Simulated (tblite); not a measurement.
Saddle-point search of C4H9BO

The run: saddle-point search of C4H9BO. Method and program: GFN2-xTB saddle search (eigenvector following) and harmonic vibrations, gas phase (tblite 0.8.0).

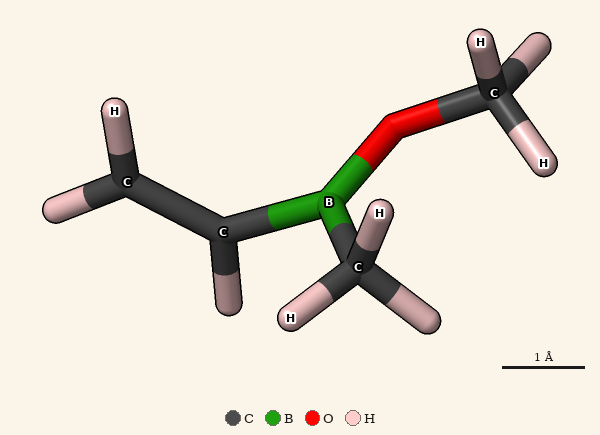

The starting structure (stick view, seen at a tilt). Bond lengths as drawn: B–C 1.58 to 1.60 Å, B–O 1.34 Å, C–C 1.32 Å, C–H 1.08 to 1.09 Å and C–O 1.41 Å.

## Summary

- outcome: converged
- total energy: −501.7482 eV
- point group: C1
- hardware: 1 CPU thread, shared host
- wall time: 2.5 s
- peak memory: 0.19 GiB

## Input
```
{"job": {"xc": "GFN2-xTB", "basis": "xTB", "kind": "saddle"}, "charge": 0, "multiplicity": 1}
C      2.509225    -0.886227     0.137201
C      1.374469    -0.885463    -0.542940
B      0.050640    -0.113244    -0.178767
C     -0.251520     1.308426    -0.848094
O     -0.803542    -0.730612     0.641544
C     -2.051961    -0.212686     1.031397
H      2.605988    -0.363323     1.075081
H      3.395837    -1.397481    -0.205944
H      1.347140    -1.440850    -1.476348
H     -0.569293     2.045978    -0.112773
H      0.602790     1.717858    -1.378849
H     -1.066062     1.211189    -1.565975
H     -2.617417    -1.021309     1.496780
H     -1.918343     0.595663     1.754803
H     -2.607951     0.172081     0.172883
```

The first line tells a small driver script what to run in tblite; the rest is the geometry in Å.

Run as:
```bash
OMP_NUM_THREADS=1 python <driver script> task.json out
```

## The program's output
```
step      E/eV     max force
  0    -501.74556   0.0533
  1    -501.74707   0.0944
  2    -501.74735   0.0554
  3    -501.74758   0.0322
  4    -501.74769   0.0522
  5    -501.74783   0.0128
  6    -501.74736   0.1059
  7    -501.74793   0.0222
  8    -501.74805   0.0271
  9    -501.74810   0.0332
 10    -501.74799   0.0666
 11    -501.74817   0.0046
 12    -501.74818   0.0114
 13    -501.74820   0.0036
lowest wavenumbers (cm-1): -73.7 49.1 95.4 141.7 189.7 226.1
```

## Trajectory as extended XYZ (Å, eV, eV/Å), 12 frames, from step=0 to step=13
```
15
Properties=species:S:1:pos:R:3:forces:R:3 step=0 energy=-501.74556
C     2.5092   -0.8862    0.1372    0.0200   0.0110   0.0050
C     1.3745   -0.8855   -0.5429   -0.0060   0.0110  -0.0170
B     0.0506   -0.1132   -0.1788   -0.0050  -0.0110  -0.0100
C    -0.2515    1.3084   -0.8481   -0.0040  -0.0130  -0.0040
O    -0.8035   -0.7306    0.6415   -0.0050  -0.0040  -0.0030
C    -2.0520   -0.2127    1.0314    0.0000   0.0010   0.0060
H     2.6060   -0.3633    1.0751    0.0060   0.0270  -0.0100
H     3.3958   -1.3975   -0.2059   -0.0150  -0.0440   0.0260
H     1.3471   -1.4408   -1.4763    0.0240   0.0270  -0.0170
H    -0.5693    2.0460   -0.1128    0.0000  -0.0210   0.0110
H     0.6028    1.7179   -1.3788    0.0010  -0.0170  -0.0020
H    -1.0661    1.2112   -1.5660   -0.0010   0.0230  -0.0070
H    -2.6174   -1.0213    1.4968    0.0020   0.0010   0.0070
H    -1.9183    0.5957    1.7548   -0.0100   0.0070   0.0070
H    -2.6080    0.1721    0.1729   -0.0080   0.0020   0.0080
15
Properties=species:S:1:pos:R:3:forces:R:3 step=1 energy=-501.74707
C     2.5094   -0.8656    0.1283   -0.0010   0.0140   0.0120
C     1.3709   -0.9019   -0.5460    0.0180  -0.0070  -0.0160
B     0.0457   -0.1251   -0.1933   -0.0140   0.0030  -0.0050
C    -0.2386    1.3162   -0.8263   -0.0590   0.0340  -0.0030
O    -0.8196   -0.7502    0.6107   -0.0040   0.0040  -0.0020
C    -2.0616   -0.2236    1.0099   -0.0230   0.0080   0.0160
H     2.6110   -0.2905    1.0367   -0.0040  -0.0210  -0.0520
H     3.3923   -1.4014   -0.1874   -0.0190  -0.0030   0.0210
H     1.3402   -1.5033   -1.4517    0.0150   0.0320   0.0320
H    -0.4880    2.0471   -0.0545    0.0220  -0.0650  -0.0620
H     0.6046    1.7042   -1.3910   -0.0290  -0.0090   0.0130
H    -1.0963    1.2720   -1.5020    0.0750   0.0160   0.0550
H    -2.6083   -1.0152    1.5277    0.0240   0.0380  -0.0210
H    -1.9186    0.6211    1.6912   -0.0150  -0.0330  -0.0270
H    -2.6431    0.1161    0.1475    0.0140  -0.0110   0.0390
15
Properties=species:S:1:pos:R:3:forces:R:3 step=2 energy=-501.74735
C     2.5072   -0.8615    0.1200    0.0020   0.0060   0.0130
C     1.3665   -0.9065   -0.5499    0.0100  -0.0090  -0.0100
B     0.0429   -0.1267   -0.1970    0.0030   0.0010  -0.0050
C    -0.2343    1.3192   -0.8213    0.0270  -0.0360   0.0040
O    -0.8238   -0.7532    0.6045   -0.0060   0.0050   0.0000
C    -2.0626   -0.2246    1.0118   -0.0160   0.0010   0.0070
H     2.6135   -0.2698    1.0167   -0.0040  -0.0250  -0.0370
H     3.3863   -1.4087   -0.1865   -0.0130   0.0120   0.0110
H     1.3328   -1.5214   -1.4458    0.0050   0.0170   0.0270
H    -0.5201    2.0347   -0.0541   -0.0140   0.0320   0.0430
H     0.6230    1.7238   -1.3489    0.0290   0.0010  -0.0130
H    -1.0604    1.2746   -1.5282   -0.0450  -0.0030  -0.0300
H    -2.6008   -1.0109    1.5452    0.0180   0.0260  -0.0170
H    -1.9153    0.6283    1.6810   -0.0090  -0.0210  -0.0180
H    -2.6550    0.1026    0.1524    0.0130  -0.0070   0.0250
15
Properties=species:S:1:pos:R:3:forces:R:3 step=3 energy=-501.74758
C     2.5071   -0.8562    0.1202   -0.0090   0.0050   0.0050
C     1.3661   -0.9091   -0.5488    0.0150  -0.0060  -0.0040
B     0.0415   -0.1292   -0.1995    0.0000   0.0020  -0.0020
C    -0.2334    1.3172   -0.8232   -0.0070   0.0000   0.0030
O    -0.8257   -0.7544    0.6023    0.0010  -0.0010  -0.0010
C    -2.0634   -0.2251    1.0113    0.0150  -0.0060  -0.0080
H     2.6123   -0.2578    1.0122   -0.0040  -0.0170  -0.0270
H     3.3874   -1.4033   -0.1821   -0.0060   0.0050   0.0060
H     1.3333   -1.5309   -1.4397    0.0040   0.0140   0.0220
H    -0.5029    2.0361   -0.0507    0.0020  -0.0030  -0.0010
H     0.6215    1.7136   -1.3621    0.0040   0.0010  -0.0050
H    -1.0712    1.2802   -1.5195    0.0020   0.0000   0.0050
H    -2.6081   -1.0152    1.5284   -0.0120  -0.0230   0.0140
H    -1.9149    0.6143    1.6944    0.0070   0.0220   0.0160
H    -2.6496    0.1198    0.1568   -0.0110   0.0070  -0.0230
15
Properties=species:S:1:pos:R:3:forces:R:3 step=4 energy=-501.74769
C     2.5082   -0.8515    0.1219    0.0050  -0.0010   0.0020
C     1.3675   -0.9105   -0.5463   -0.0040   0.0020  -0.0020
B     0.0415   -0.1317   -0.2006   -0.0060   0.0010   0.0020
C    -0.2309    1.3177   -0.8182   -0.0240   0.0240  -0.0090
O    -0.8297   -0.7595    0.5951    0.0000   0.0050   0.0000
C    -2.0670   -0.2283    1.0026   -0.0230   0.0080   0.0140
H     2.6117   -0.2484    1.0097    0.0010   0.0030   0.0030
H     3.3898   -1.3980   -0.1767   -0.0010  -0.0010   0.0000
H     1.3363   -1.5372   -1.4327   -0.0010  -0.0020  -0.0030
H    -0.4509    2.0441   -0.0349    0.0140  -0.0330  -0.0380
H     0.6082    1.6951   -1.3961   -0.0280  -0.0030   0.0180
H    -1.1017    1.2964   -1.4757    0.0400   0.0090   0.0290
H    -2.6115   -1.0171    1.5267    0.0220   0.0370  -0.0230
H    -1.9168    0.6177    1.6808   -0.0130  -0.0340  -0.0280
H    -2.6548    0.1113    0.1444    0.0170  -0.0130   0.0350
15
Properties=species:S:1:pos:R:3:forces:R:3 step=5 energy=-501.74783
C     2.5067   -0.8575    0.1248    0.0120  -0.0040   0.0020
C     1.3685   -0.9065   -0.5483   -0.0090   0.0030  -0.0020
B     0.0425   -0.1284   -0.2008    0.0010   0.0000  -0.0010
C    -0.2345    1.3178   -0.8232    0.0010  -0.0050  -0.0010
O    -0.8247   -0.7548    0.6000   -0.0010  -0.0010   0.0010
C    -2.0634   -0.2267    1.0073   -0.0040   0.0000   0.0000
H     2.6085   -0.2631    1.0184    0.0030   0.0050   0.0090
H     3.3880   -1.4035   -0.1760   -0.0030   0.0010   0.0010
H     1.3394   -1.5241   -1.4409   -0.0020  -0.0050  -0.0090
H    -0.4710    2.0418   -0.0451    0.0000   0.0040   0.0070
H     0.6077    1.7028   -1.3896    0.0060   0.0020  -0.0030
H    -1.0941    1.2888   -1.4920   -0.0080   0.0010  -0.0040
H    -2.6064   -1.0166    1.5286    0.0030   0.0040  -0.0010
H    -1.9162    0.6172    1.6867   -0.0010  -0.0020  -0.0030
H    -2.6509    0.1131    0.1503    0.0020  -0.0030   0.0050
15
Properties=species:S:1:pos:R:3:forces:R:3 step=7 energy=-501.74793
C     2.5063   -0.8562    0.1259    0.0000   0.0000   0.0000
C     1.3688   -0.9072   -0.5486    0.0000   0.0000   0.0000
B     0.0420   -0.1296   -0.2026    0.0010   0.0000   0.0000
C    -0.2326    1.3191   -0.8200    0.0060  -0.0070   0.0010
O    -0.8267   -0.7574    0.5956    0.0020  -0.0020   0.0000
C    -2.0654   -0.2290    1.0026    0.0110  -0.0060  -0.0040
H     2.6069   -0.2605    1.0191    0.0000   0.0000   0.0000
H     3.3882   -1.4019   -0.1733    0.0000   0.0000   0.0000
H     1.3408   -1.5261   -1.4406    0.0000   0.0000   0.0000
H    -0.4449    2.0441   -0.0359   -0.0020   0.0070   0.0100
H     0.6023    1.6963   -1.4022    0.0070   0.0010  -0.0040
H    -1.1061    1.3014   -1.4707   -0.0120   0.0000  -0.0070
H    -2.6015   -1.0131    1.5380   -0.0080  -0.0160   0.0100
H    -1.9193    0.6251    1.6681    0.0050   0.0180   0.0120
H    -2.6589    0.0949    0.1447   -0.0100   0.0050  -0.0190
15
Properties=species:S:1:pos:R:3:forces:R:3 step=8 energy=-501.74805
C     2.5064   -0.8560    0.1257    0.0000   0.0000   0.0000
C     1.3690   -0.9079   -0.5490    0.0000   0.0000   0.0000
B     0.0421   -0.1306   -0.2035   -0.0010   0.0000   0.0000
C    -0.2295    1.3220   -0.8130   -0.0070   0.0080  -0.0010
O    -0.8294   -0.7609    0.5901   -0.0020   0.0020   0.0000
C    -2.0684   -0.2320    0.9954   -0.0130   0.0070   0.0050
H     2.6066   -0.2595    1.0184    0.0000   0.0000   0.0000
H     3.3886   -1.4017   -0.1727    0.0000   0.0000   0.0000
H     1.3414   -1.5277   -1.4404    0.0000   0.0000   0.0000
H    -0.4170    2.0468   -0.0212    0.0030  -0.0080  -0.0110
H     0.5980    1.6920   -1.4109   -0.0070  -0.0010   0.0040
H    -1.1178    1.3168   -1.4450    0.0120   0.0010   0.0080
H    -2.5915   -1.0062    1.5600    0.0100   0.0200  -0.0120
H    -1.9242    0.6448    1.6336   -0.0060  -0.0210  -0.0160
H    -2.6741    0.0601    0.1326    0.0120  -0.0070   0.0220
15
Properties=species:S:1:pos:R:3:forces:R:3 step=9 energy=-501.74810
C     2.5058   -0.8594    0.1268    0.0000   0.0000   0.0000
C     1.3697   -0.9061   -0.5504    0.0000   0.0000   0.0000
B     0.0427   -0.1296   -0.2034    0.0000  -0.0010   0.0000
C    -0.2288    1.3243   -0.8096    0.0030  -0.0040   0.0000
O    -0.8293   -0.7614    0.5885   -0.0030   0.0020   0.0010
C    -2.0691   -0.2332    0.9924   -0.0170   0.0080   0.0060
H     2.6049   -0.2684    1.0233    0.0000   0.0000   0.0000
H     3.3880   -1.4041   -0.1734    0.0000   0.0000   0.0000
H     1.3432   -1.5203   -1.4457    0.0000   0.0000   0.0000
H    -0.4096    2.0480   -0.0161   -0.0010   0.0040   0.0060
H     0.5957    1.6935   -1.4115    0.0040   0.0010  -0.0020
H    -1.1203    1.3224   -1.4358   -0.0060   0.0000  -0.0040
H    -2.5807   -0.9984    1.5796    0.0110   0.0240  -0.0150
H    -1.9280    0.6604    1.6079   -0.0080  -0.0260  -0.0180
H    -2.6844    0.0322    0.1275    0.0160  -0.0080   0.0280
15
Properties=species:S:1:pos:R:3:forces:R:3 step=10 energy=-501.74799
C     2.5068   -0.8550    0.1264    0.0000   0.0000   0.0000
C     1.3697   -0.9083   -0.5485   -0.0010   0.0010  -0.0010
B     0.0421   -0.1315   -0.2043   -0.0040   0.0020   0.0010
C    -0.2256    1.3255   -0.8049   -0.0260   0.0390  -0.0060
O    -0.8328   -0.7647    0.5833    0.0020   0.0000  -0.0010
C    -2.0729   -0.2363    0.9857    0.0030   0.0000  -0.0010
H     2.6064   -0.2577    1.0186    0.0000   0.0000   0.0000
H     3.3893   -1.4008   -0.1711    0.0000   0.0000   0.0000
H     1.3425   -1.5293   -1.4391    0.0000   0.0000   0.0000
H    -0.3717    2.0520   -0.0037    0.0090  -0.0390  -0.0510
H     0.5886    1.6824   -1.4301   -0.0360  -0.0070   0.0240
H    -1.1372    1.3384   -1.4053    0.0570   0.0050   0.0340
H    -2.5802   -0.9960    1.5817   -0.0020  -0.0040   0.0030
H    -1.9339    0.6634    1.5906    0.0010   0.0030   0.0020
H    -2.6910    0.0177    0.1208   -0.0030   0.0000  -0.0040
15
Properties=species:S:1:pos:R:3:forces:R:3 step=11 energy=-501.74817
C     2.5059   -0.8582    0.1262    0.0000   0.0000   0.0000
C     1.3694   -0.9069   -0.5501    0.0000   0.0000   0.0000
B     0.0424   -0.1302   -0.2038    0.0000   0.0000   0.0000
C    -0.2269    1.3256   -0.8066   -0.0010   0.0010   0.0000
O    -0.8310   -0.7629    0.5857    0.0000   0.0000   0.0000
C    -2.0710   -0.2349    0.9892   -0.0020   0.0010   0.0010
H     2.6053   -0.2650    1.0213    0.0000   0.0000   0.0000
H     3.3881   -1.4033   -0.1731    0.0000   0.0000   0.0000
H     1.3426   -1.5235   -1.4438    0.0000   0.0000   0.0000
H    -0.3949    2.0494   -0.0100    0.0000  -0.0010  -0.0020
H     0.5941    1.6906   -1.4161   -0.0010   0.0000   0.0010
H    -1.1251    1.3303   -1.4236    0.0020   0.0000   0.0010
H    -2.5774   -0.9949    1.5861    0.0020   0.0030  -0.0020
H    -1.9315    0.6653    1.5939   -0.0010  -0.0030  -0.0030
H    -2.6902    0.0185    0.1246    0.0020  -0.0010   0.0040
15
Properties=species:S:1:pos:R:3:forces:R:3 step=13 energy=-501.74820
C     2.5055   -0.8593    0.1265    0.0000   0.0000   0.0000
C     1.3696   -0.9064   -0.5509    0.0000   0.0000   0.0000
B     0.0425   -0.1299   -0.2042    0.0000   0.0000   0.0000
C    -0.2247    1.3282   -0.8020   -0.0010   0.0020   0.0000
O    -0.8324   -0.7645    0.5824    0.0000   0.0000   0.0000
C    -2.0730   -0.2371    0.9847   -0.0010   0.0010   0.0000
H     2.6044   -0.2680    1.0228    0.0000   0.0000   0.0000
H     3.3878   -1.4042   -0.1731    0.0000   0.0000   0.0000
H     1.3433   -1.5213   -1.4458    0.0000   0.0000   0.0000
H    -0.3776    2.0515   -0.0017    0.0000  -0.0020  -0.0020
H     0.5914    1.6892   -1.4204   -0.0020   0.0000   0.0010
H    -1.1306    1.3406   -1.4075    0.0030   0.0000   0.0020
H    -2.5675   -0.9867    1.6042    0.0010   0.0020  -0.0010
H    -1.9371    0.6791    1.5655   -0.0010  -0.0020  -0.0020
H    -2.7016   -0.0111    0.1193    0.0010  -0.0010   0.0020
```

Hardware: one thread of AMD EPYC 7B13. The machine was shared with other jobs.
